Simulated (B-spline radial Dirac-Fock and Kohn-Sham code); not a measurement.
Neutral Cm, N5 (4d5/2) edge at 862.0 eV. Method: the first Born approximation on oscillator strengths in a Dirac–Hartree–Slater potential with a Latter tail, continuum alone (no white lines or fine structure) (computed with a B-spline radial code).

What should this plot look like? Energy-differential cross section of an inner-shell edge in electron energy loss, for the beam voltage and collection angle in the key.

The spectrum shows a delayed maximum about 150 eV above the edge: 5.2 b/eV just above threshold, 15 b/eV at most and 12 b/eV 300 eV higher, for 120 kV, 100 mrad. Integrated over the first 100 eV that is 1180 b. For 300 kV, 20 mrad the peak is 7.2 b/eV.

The result:

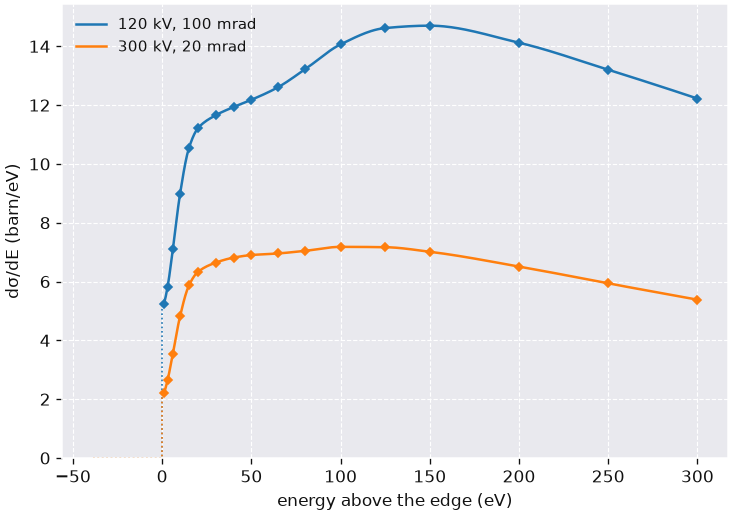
